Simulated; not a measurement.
# YSb: one candidate structure

Aim: relax YSb from this start, wurtzite type (P6_3mc, No. 186), and see where it ends.

Program: an electronic-structure code. Level of theory: DFT PBE, scalar-relativistic, plane waves, PAW. These are calculated values, not measurements.

### 1 The starting structure

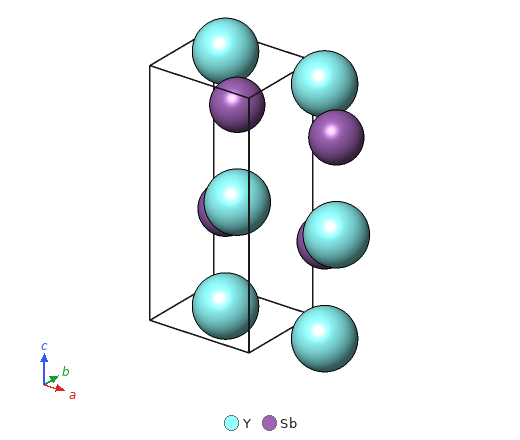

The starting structure, seen slightly off an axis (yttrium light teal, antimony purple). 2×1×1 cells are drawn. Atoms on the faces are drawn again on the opposite ones.

Coordinates:

```cif
data_structure
_symmetry_space_group_name_H-M 'P6_3mc'
_symmetry_Int_Tables_number 186
_cell_length_a 4.4775
_cell_length_b 4.4775
_cell_length_c 7.1706
_cell_angle_alpha 90.000
_cell_angle_beta 90.000
_cell_angle_gamma 120.000
_cell_volume 124.50
loop_
_atom_site_label
_atom_site_type_symbol
_atom_site_symmetry_multiplicity
_atom_site_Wyckoff_symbol
_atom_site_fract_x
_atom_site_fract_y
_atom_site_fract_z
_atom_site_occupancy
Y1 Y 2 b 0.33333 0.66667 0.00000 1
Sb1 Sb 2 b 0.33333 0.66667 0.38210 1
```

### 2 A first look at the start

Contents of input.yaml:

```yaml
crystal:
  lattice:
    - [4.4775008532, 0.0, 0.0]
    - [-2.2387504265, 3.8776294843, 0.0]
    - [0.0, 0.0, 7.1705632086]
  atoms:
    - { symbol: "Y", position: [0.3333333333, 0.6666666667, 0.0] }
    - { symbol: "Y", position: [0.6666666667, 0.3333333333, 0.5] }
    - { symbol: Sb, position: [0.3333333333, 0.6666666667, 0.3821] }
    - { symbol: Sb, position: [0.6666666667, 0.3333333333, 0.8821] }
basis:
  ecutwfc: 420
kpoints:
  mp_grid: { grid: [6, 6, 4] }
hamiltonian:
  xc: pbe
scf:
  occupations: { method: gaussian, width: 0.1 }
  lower_state_search: "off"
output:
  forces: true
  stress: true
  eigenvalues: true
```

Run with:

```
$ dft run input.yaml --threads 1 --pin off --max-ram 2560MiB --backend cpu --events-out ev --progress --plain --runs-dir out
```

Log:

```text
Warning: RAYON_NUM_THREADS=1 ignored (pool sized by the plan → 1); use --threads N
Engine: dft, x86_64-unknown-linux-gnu
Pseudopotentials: kind: paw
Pseudopotential: Y, paw, valence charge 11, recommended cutoff 420 eV (normal), Y.paw
Pseudopotential: Sb, paw, valence charge 15, recommended cutoff 420 eV (normal), Sb.paw
Functional definition: PBE
  parameter kappa = 0.804
  parameter beta = 0.06672455060314922
  exchange = pbe_x(kappa = kappa, mu = beta*pi^2/3)
  correlation = pbe_c(beta = beta)
Crystal: 4 atoms, lattice volume = 124.496 Å³
Basis set: ecut = 420 eV, 2429 PW (Γ), exchange–correlation on 60×60×96 points (8 copies of the dense FFT grid, shifted against one another)
Bands: 32, of which v1, the nominal top of the filled ones, is band 26 counted from 1 (25 counted from 0)
Symmetry: 12 space group operations
Space group: P63mc (ITA 186), of the structure as read, at distance tolerance 5.0e-5 Å
k-points: 21 of 144 (time reversal used)
Non-local potential: Y, projectors of the file, l = 0: 3, l = 1: 2, l = 2: 2, l = 3: 1
Non-local potential: Sb, projectors of the file, l = 0: 2, l = 1: 2, l = 2: 2, l = 3: 2
PAW form: soft (Blöchl's): semilocal exchange-correlation on the pseudo side does not see the compensation charge
PAW one-centre angular grid: Y, 590 points (default); XC on 64 Gauss nodes
PAW one-centre angular grid: Sb, 590 points (default); XC on 64 Gauss nodes
Initial density: superposition of atomic densities (neutral atoms: chi_scale 0, normalization atom), corrected by the library's trained network
Initial wavefunctions: pseudopotential atomic-orbital guess
Functional: x = pbe(κ = 0.804, μ = 0.2195149727645171), c = pbe(β = 0.06672455060314922)
SCF iter   1: F=—  HF=-20667.020308 eV  |F-HF|=—  |Δ(HF+E_count)|=         —  Δρ=1.77e-3  dr2=3.14e-3  ethr=1.77e-3  ⟨swp⟩=6.0  Hψ=2849  notcnv=0
preconditioner: auto → Resta (q_TF=auto, 2.359 Å⁻¹)  ε∞=6.1  [insulator: Δε(μ)=1.393 eV  Ē_g=5.897 eV  σ=0.100 eV  W_gap=1.00  n_scr=22 (ndim 8)  ℏωp=13.3 eV  f_vac=0.022  D(μ)=0.00/eV (n_scr^D=0)  ε∞_Penn≈6.1]
SCF iter   2: F=—  HF=-20667.021975 eV  |F-HF|=—  |Δ(HF+E_count)|=   1.67e-3  Δρ=9.73e-4  dr2=1.07e-3  ethr=6.04e-6  ⟨swp⟩=3.0  Hψ=1252  notcnv=0
SCF iter   3: F=—  HF=-20667.022326 eV  |F-HF|=—  |Δ(HF+E_count)|=   3.51e-4  Δρ=1.86e-4  dr2=6.68e-5  ethr=2.06e-6  ⟨swp⟩=2.8  Hψ=1121  notcnv=0
automatic band count: iteration 3 solves 31 bands in place of 32: the levels show a gap, and the empty bands left out lie too high to hold charge; the band table lists the bands solved (type scf.n_extra_bands for more)
SCF iter   4: F=—  HF=-20667.022349 eV  |F-HF|=—  |Δ(HF+E_count)|=   2.29e-5  Δρ=7.66e-5  dr2=1.14e-5  ethr=1.28e-7  ⟨swp⟩=2.0  Hψ=1145  notcnv=0
SCF iter   5: F=—  HF=-20667.022355 eV  |F-HF|=—  |Δ(HF+E_count)|=   5.70e-6  Δρ=2.34e-5  dr2=8.98e-7  ethr=2.19e-8  ⟨swp⟩=2.0  Hψ=781  notcnv=0
SCF iter   6: F=-20667.022356 eV  HF=-20667.022356 eV  |F-HF|=9.15e-8  |Δ(HF+E_count)|=   9.73e-7  Δρ=7.06e-6  dr2=7.82e-8  ethr=1.92e-10  ⟨swp⟩=5.2  Hψ=2820  notcnv=0
SCF 1 converged in 6 iterations: F = -20667.022356 eV  dr2 = 7.82e-8
SCF converged after 6 iterations
Free energy (F): -20667.022356 eV
Harris-Foulkes:  -20667.022356 eV  (|F-HF|=9.15e-8)
Internal energy: -20667.022356 eV  (E = F + TS)
E sigma→0 (E₀):  -20667.022356 eV
Fermi energy:    9.019920 eV
--- Per-component energies (eV) ---
  E_band       = -578.650277
  E_kinetic    = 1045.522021
  E_local      = -4999.851415  (includes V_loc(G=0)·N_el)
  E_nonlocal   = 828.653350
  E_hartree    = 2124.968124
  E_xc         = -631.241769
  E_vxc        = -601.054913  (∫ρ·V_xc dr)
  E_paw        = -14805.215507  (= ΣΔE_a)
  E_vpaw       = -1101.863538  (= ΣTr[D̂ρ^β])
  E_aug_tail   = 0.000003  (compensation charges beyond the density's cutoff)
  E_ewald      = -4229.857162
  E_smearing   = -0.000000  (= −TS)
  E_closure    = 0.000000  (closes the sum)
  Σ components = -20667.022356   (vs F -20667.022356, Δ=0.00e0)
--- Forces (eV/Å), atoms counted from 1 ---
  atom   1  Y     -0.00000000     0.00000000    -0.14300310
  atom   2  Y      0.00000000    -0.00000000    -0.14300310
  atom   3  Sb    -0.00000000    -0.00000000     0.14294245
  atom   4  Sb    -0.00000000     0.00000000     0.14294245
  max |Σ_I F_I| component: 1.21e-4 eV/Å
--- Stress (GPa, compression-positive) ---
       20.655129      -0.000000      -0.000000
       -0.000000      20.655129       0.000000
       -0.000000       0.000000      15.845227
  P = ⅓ Tr σ = 19.0518 GPa (190.518 kbar)
--- Band table (eV; the first three rows and the last of 21) ---
  k-point 0: bands = ["-33.2230", "-33.2185", "-18.7386", "-18.7343", "-18.7343", "-18.7265", "-18.7265", "-18.6999", "-18.6650", "-18.6650", "-18.6635", "-18.6635", "-13.4426", "-13.3022", "-13.3022", "-13.2717", "-13.2717", "-13.2622", "-0.4999", "0.4593", "6.1129", "7.3521", "7.3521", "7.5433", "7.6422", "7.6422", "10.6735", "10.6735", "11.7588", "11.8987", "11.8987"]
  k-point 1: bands = ["-33.2224", "-33.2192", "-18.7332", "-18.7332", "-18.7332", "-18.7277", "-18.7277", "-18.7059", "-18.6648", "-18.6648", "-18.6637", "-18.6637", "-13.4162", "-13.2978", "-13.2978", "-13.2886", "-13.2762", "-13.2762", "-0.3641", "0.3160", "6.1860", "7.1578", "7.3727", "7.3727", "7.5755", "7.5755", "10.8974", "10.8974", "11.8493", "11.8493", "12.3803"]
  k-point 2: bands = ["-33.2208", "-33.2208", "-18.7305", "-18.7305", "-18.7305", "-18.7305", "-18.7198", "-18.7198", "-18.6642", "-18.6642", "-18.6642", "-18.6642", "-13.3524", "-13.3524", "-13.2870", "-13.2870", "-13.2870", "-13.2870", "-0.0282", "-0.0282", "6.5350", "6.5350", "7.4518", "7.4518", "7.4518", "7.4518", "11.4328", "11.4328", "11.4328", "11.4328", "13.1751"]
  k-point 20: bands = ["-33.2178", "-33.2178", "-18.7248", "-18.7248", "-18.7186", "-18.7186", "-18.6916", "-18.6916", "-18.6648", "-18.6648", "-18.6639", "-18.6639", "-13.4463", "-13.4463", "-13.3539", "-13.3539", "-13.3086", "-13.3086", "0.7371", "0.7371", "6.2753", "6.2753", "6.9264", "6.9264", "8.2999", "8.2999", "10.3810", "10.3810", "11.6655", "11.6655", "12.2022"]
```

Wall time 4.4 s (1 thread of Intel Xeon Platinum 8488C (Sapphire Rapids), shared host); peak memory 0.42 GiB.

From the probe: pressure 19.1 GPa, largest force 0.14 eV/Å, gap on this mesh 1.39 eV. With stress or forces this large, a rough relaxation on a coarse mesh goes ahead of the careful one.

[end of part 1 of 3]
